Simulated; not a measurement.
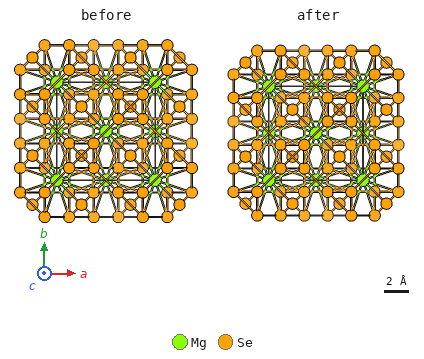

The structure of crystalline MgSe5 (a generated structure, set up in F-43m) (coarse preliminary run) before (left) and after (right) a relaxation, at one scale.

A ball-and-stick model of the conventional cell (4 times the calculation's cell), seen along the c axis. Lengths and directions refer to the drawn axes.

Level of theory: DFT PBE, scalar-relativistic, plane waves, PAW.

Input
```yaml
crystal:
  lattice:
    - [0.0, 4.24763551, 4.24763551]
    - [4.24763551, 0.0, 4.24763551]
    - [4.24763551, 4.24763551, 0.0]
  atoms:
    - { symbol: Mg, position: [0.0, 0.0, 0.0] }
    - { symbol: Se, position: [0.125, 0.625, 0.625] }
    - { symbol: Se, position: [0.625, 0.625, 0.625] }
    - { symbol: Se, position: [0.625, 0.125, 0.625] }
    - { symbol: Se, position: [0.625, 0.625, 0.125] }
    - { symbol: Se, position: [0.25, 0.25, 0.25] }
basis:
  ecutwfc: 420
kpoints:
  mp_grid: { grid: [4, 4, 4] }
hamiltonian:
  xc: pbe
scf:
  occupations: { method: gaussian, width: 0.1 }
  lower_state_search: "off"
output:
  forces: true
  stress: true
  eigenvalues: true
relax:
  adjacent_minimum: "off"
  f_tol: 0.04
  max_steps: 70
  cell: { stress_tol: 0.4 }
```

Command:
```bash
dft run input.yaml --threads 1 --pin off --max-ram 2560MiB --backend cpu --events-out ev --progress --plain --runs-dir out
```

Question: Summarise the run.

Answer: The largest moves relative to the cell, 0.013 Å, are those of Se2, Se3, Se4 and Se5. Se5 goes along [1 1 1]. Mg stays in place. The drawn cell changes as follows: a = b = c 8.495 → 8.144 Å (−4.1 %); the volume changes by −11.9 %. Some distances before and after: Mg1–Se6 3.679 → 3.526 Å, Se2–Se3 3.004 → 2.859 Å, Mg1–Se2 3.522 → 3.379 Å, Se2–Se3 (another image) 3.004 → 2.900 Å. The space group stays F-43m (No. 216). After 1 accepted move (2 points after the start) the energy has fallen by 55.3 meV per atom. Largest force component: 0.063 eV/Å at the start, 0.031 eV/Å at the end. The pressure goes from −5.16 to 0.06 GPa. At 1 point the geometry stayed and the basis and grid were re-selected for the new cell (energy shift of 0.2 meV per atom at most each time). Cost: 18 s on 1 thread of Intel(R) Xeon(R) Processor @ 2.70GHz, with other jobs on the host, peak memory 0.43 GiB.
